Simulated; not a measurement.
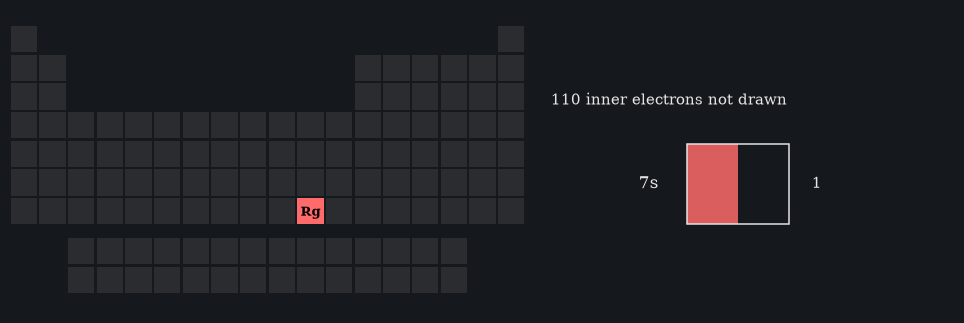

Left, the place of roentgenium in the periodic table; right, the outer shells as the input fills them: a box for each of the 2l + 1 orbitals, shaded by the share of the shell that is filled, with the electron count at the right.

## Atomic calculation for Rg

A free Rg atom in the configuration [Rn] 5f14 6d10 7s1 (high spin). Computed at this level: scalar-relativistic Kohn-Sham, r2SCAN, spin-polarised, spherical densities, finite nucleus (the in-house radial solver).

## Input
```
Z 111
configuration [Rn] 5f14 6d10 7s1
relativity scalar-relativistic
functional r2scan,r2scan
spin polarised
nucleus finite rms 6.0522 fm
c 137.035999084
max_iterations 78
```

Energies in input and log are in hartree, lengths in bohr (the nuclear radius in fm).

Hardware: 1 thread of Arm Neoverse N1, 69 GiB of memory available, shared host.

Launched within a batch (the task file carries these settings):
```bash
python <driver script> task.json out
```

## The program's output
```
1s      1   1.0000       -6896.64222917
2s      1   1.0000       -1399.06348684
2p      1   3.0000       -1058.00092868
3s      1   1.0000        -374.48172459
3p      1   3.0000        -283.17480511
3d      1   5.0000        -226.48048417
4s      1   1.0000        -106.50471739
4p      1   3.0000         -76.89919368
4d      1   5.0000         -55.22878473
4f      1   7.0000         -34.98285380
5s      1   1.0000         -27.18206820
5p      1   3.0000         -17.43946412
5d      1   5.0000          -9.57795469
5f      1   7.0000          -2.35152683
6s      1   1.0000          -4.68444956
6p      1   3.0000          -2.10911641
6d      1   5.0000          -0.24887548
7s      1   1.0000          -0.33275037
1s      2   1.0000       -6896.64153254
2s      2   1.0000       -1399.06341609
2p      2   3.0000       -1058.00088441
3s      2   1.0000        -374.48137747
3p      2   3.0000        -283.17447627
3d      2   5.0000        -226.48024771
4s      2   1.0000        -106.50408006
4p      2   3.0000         -76.89843427
4d      2   5.0000         -55.22800885
4f      2   7.0000         -34.98219302
5s      2   1.0000         -27.18160435
5p      2   3.0000         -17.43878672
5d      2   5.0000          -9.57661700
5f      2   7.0000          -2.35012390
6s      2   1.0000          -4.68444983
6p      2   3.0000          -2.10854037
6d      2   5.0000          -0.22968833
7s      2   0.0000          -0.28741262
Etot -45787.0757119926
Ekin 60120.12123325933
Encl -121612.08764765308
Eh 16375.327382144933
Exc -670.4366797437782
err 5.698489041347552e-06
it 11
```

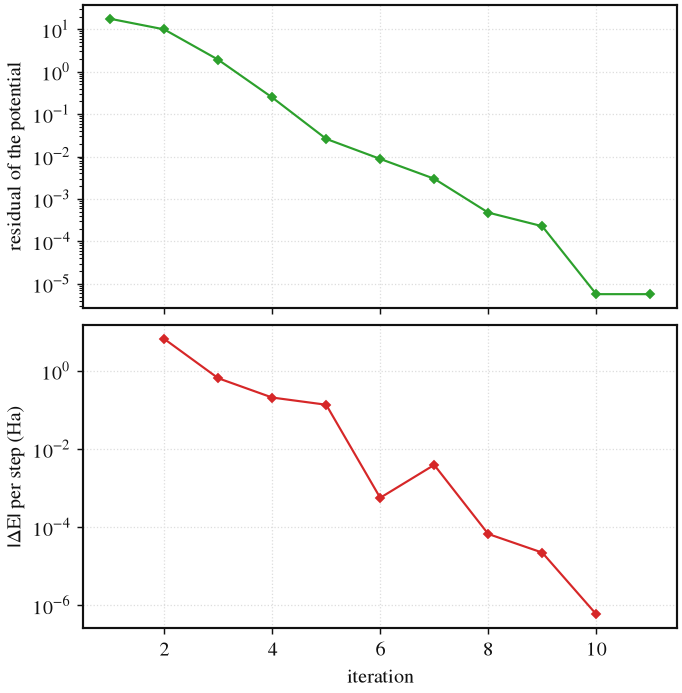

Convergence: residual of the potential and change of the energy from step to step (the smallest changes aren't drawn) against the iteration. The residual falls almost steadily, with no more than small rises or pauses. It goes from 18 to 5.7×10⁻⁶ in 11 steps.

## Orbitals

| orbital | occupation | energy (eV) | ⟨r⟩ (bohr) | outer maximum (bohr) |
| --- | --- | --- | --- | --- |
| 1s up | 1 | −187667.2 | 0.009981 | 0.00540 |
| 1s down | 1 | −187667.2 | 0.009981 | 0.00540 |
| 2s up | 1 | −38070.5 | 0.04189 | 0.0349 |
| 2s down | 1 | −38070.5 | 0.04189 | 0.0349 |
| 2p up | 3 | −28789.7 | 0.04205 | 0.0322 |
| 2p down | 3 | −28789.7 | 0.04205 | 0.0322 |
| 3s up | 1 | −10190.2 | 0.1093 | 0.101 |
| 3s down | 1 | −10190.2 | 0.1093 | 0.101 |
| 3p up | 3 | −7705.6 | 0.1187 | 0.109 |
| 3p down | 3 | −7705.6 | 0.1187 | 0.109 |
| 3d up | 5 | −6162.8 | 0.1095 | 0.0905 |
| 3d down | 5 | −6162.8 | 0.1095 | 0.0905 |
| 4s up | 1 | −2898.1 | 0.2332 | 0.224 |
| 4s down | 1 | −2898.1 | 0.2332 | 0.224 |
| 4p up | 3 | −2092.5 | 0.2608 | 0.250 |
| 4p down | 3 | −2092.5 | 0.2608 | 0.250 |
| 4d up | 5 | −1502.9 | 0.2696 | 0.252 |
| 4d down | 5 | −1502.8 | 0.2696 | 0.252 |
| 4f up | 7 | −951.932 | 0.2564 | 0.213 |
| 4f down | 7 | −951.914 | 0.2564 | 0.213 |
| 5s up | 1 | −739.662 | 0.4630 | 0.448 |
| 5s down | 1 | −739.649 | 0.4629 | 0.448 |
| 5p up | 3 | −474.552 | 0.5338 | 0.511 |
| 5p down | 3 | −474.534 | 0.5337 | 0.511 |
| 5d up | 5 | −260.629 | 0.6028 | 0.562 |
| 5d down | 5 | −260.593 | 0.6028 | 0.562 |
| 6s down | 1 | −127.470 | 0.9548 | 0.894 |
| 6s up | 1 | −127.470 | 0.9547 | 0.893 |
| 5f up | 7 | −63.988 | 0.7298 | 0.625 |
| 5f down | 7 | −63.950 | 0.7298 | 0.625 |
| 6p up | 3 | −57.392 | 1.204 | 1.09 |
| 6p down | 3 | −57.376 | 1.201 | 1.09 |
| 7s up | 1 | −9.055 | 2.542 | 2.16 |
| 7s down | 0 | −7.821 | 2.568 | 2.15 |
| 6d up | 5 | −6.772 | 1.860 | 1.45 |
| 6d down | 5 | −6.250 | 1.835 | 1.44 |

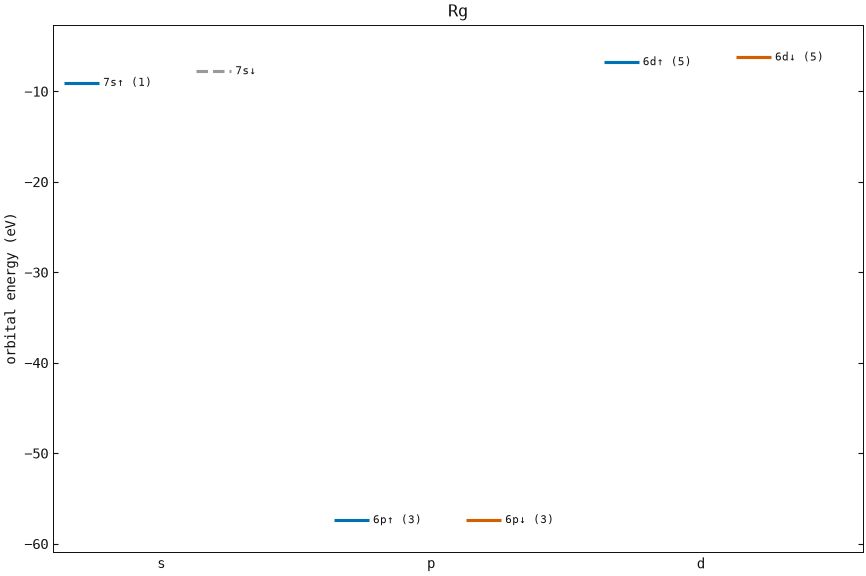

The outer levels are drawn by angular momentum (occupations in brackets, up spins at the left of each column and down spins at the right, empty levels dashed). The highest occupied level is 6d down at −6.25 eV. From the top down the occupied levels run 6d down (−6.25 eV), 6d up (−6.77 eV), 7s up (−9.05 eV), 6p down (−57.4 eV), 6p up (−57.4 eV). The lowest empty level drawn is 7s down at −7.82 eV, below the highest occupied one, so this filling isn't the aufbau one. The largest exchange splitting (down less up) among the shells drawn in both spins is that of 7s, 1.23 eV. The order isn't aufbau: the empty 7s down level lies under the highest occupied one.

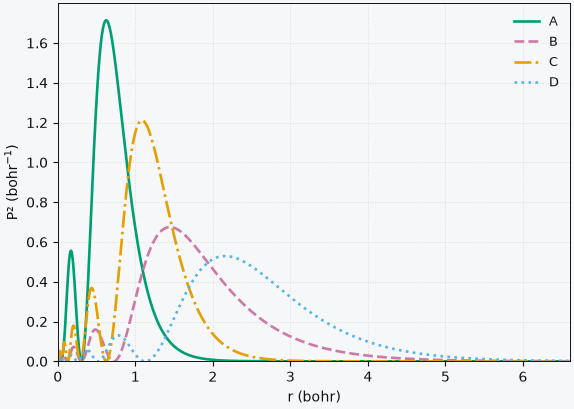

The radial probability densities P² of 5f up, 6p up, 7s up and 6d up. A is 5f up; B is 6d up; C is 6p up; D is 7s up. 5f up: outer maximum at 0.625 bohr, ⟨r⟩ = 0.730 bohr, 1 node, eigenvalue −64.0 eV; 6p up: outer maximum at 1.09 bohr, ⟨r⟩ = 1.20 bohr, 4 nodes, eigenvalue −57.4 eV; 6d up: outer maximum at 1.45 bohr, ⟨r⟩ = 1.86 bohr, 3 nodes, eigenvalue −6.77 eV; 7s up: outer maximum at 2.16 bohr, ⟨r⟩ = 2.54 bohr, 6 nodes, eigenvalue −9.05 eV. The innermost lobes are too small to be seen at this scale.

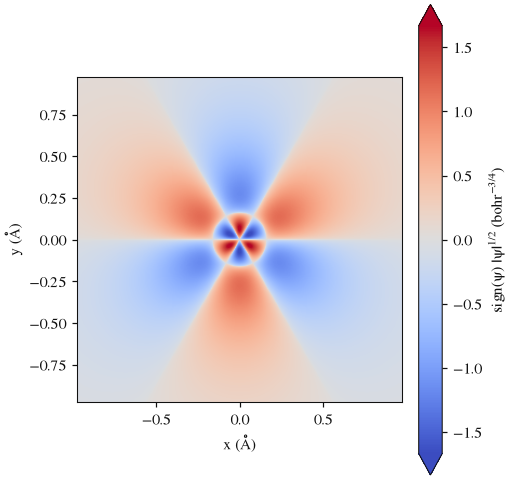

The 5f(y(3x²−y²)) orbital of down spin. The radial function comes from the spherical calculation and is multiplied by a real spherical harmonic; the overall sign is chosen so that the largest lobe of P(r) is positive; at the scalar-relativistic level it is the large component. In the xy plane through the nucleus, the colour gives the signed square root of ψ. (1 bohr = 0.529 Å.) It has three nodal planes that hold the z axis and 1 radial node, at r = 0.306 bohr. The outermost maximum of P² lies at 0.625 bohr, ⟨r⟩ = 0.730 bohr, 90 % of the charge lies within 1.10 bohr, and the eigenvalue is −64.0 eV, with 7 electrons in the shell for this spin.

## Summary

- outcome: converged
- total energy: −45787.0757 hartree
- kinetic energy: 60120.1212 hartree
- electron–nucleus energy: −121612.0876 hartree
- Hartree energy: 16375.3274 hartree
- exchange–correlation energy: −670.436680 hartree
- radius at density 0.001 e/bohr³: 4.32 bohr
- SCF iterations: 11

Cost: the run behind this took 0.42 s of wall time on one thread of Arm Neoverse N1. The machine was shared with other jobs.
